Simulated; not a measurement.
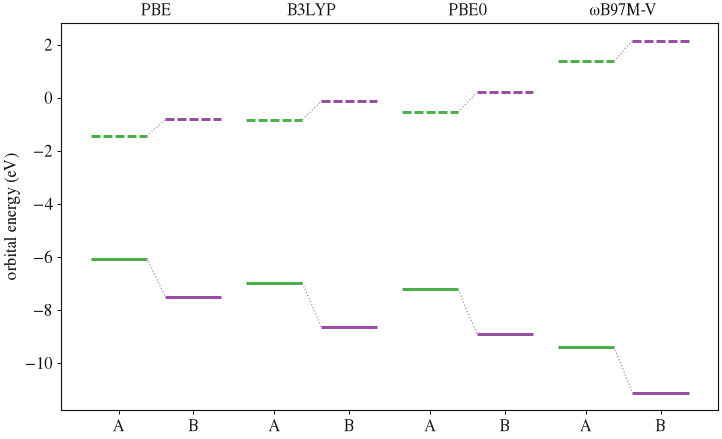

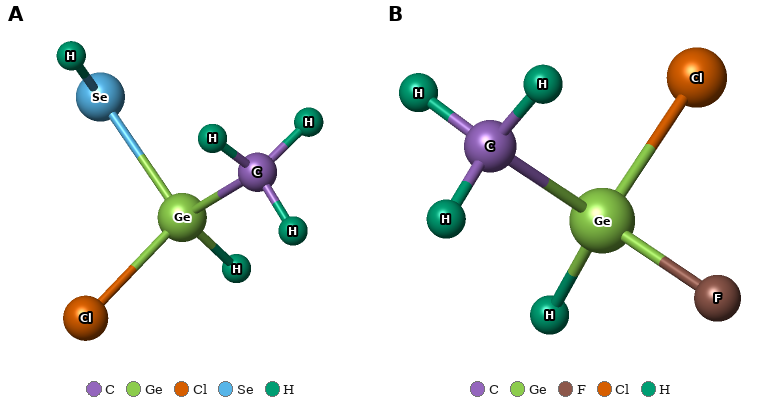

One change: A, CH₅ClGeSe (SMILES [CH3][Ge@@H]([Cl])[SeH]), becomes B, CH₄ClFGe (SMILES [CH3][Ge@H]([F])[Cl]). SeH on Ge is replaced by F. HOMO (solid) and LUMO (dashed) computed in def2-TZVPP at PBE0-D4/def2-TZVP geometries, both minima by their frequencies, gas phase. Empty levels above zero depend strongly on the basis.

What does the change do to HOMO and LUMO?

PBE: the HOMO falls by 1.44 eV, the LUMO rises by 0.63 eV, and the separation goes from 4.61 to 6.68 eV. B3LYP: the HOMO falls by 1.66 eV, the LUMO rises by 0.69 eV, and the separation goes from 6.15 to 8.50 eV. PBE0: the HOMO falls by 1.66 eV, the LUMO rises by 0.74 eV, and the separation goes from 6.68 to 9.09 eV. ωB97M-V: the HOMO falls by 1.73 eV, the LUMO rises by 0.78 eV, and the separation goes from 10.76 to 13.27 eV.

Do the functionals agree on the effect?

They agree on the direction for both levels; the HOMO shift lies between −1.73 and −1.44 eV and the LUMO shift between 0.63 and 0.78 eV, while the separations themselves differ by up to 6.6 eV between functionals.
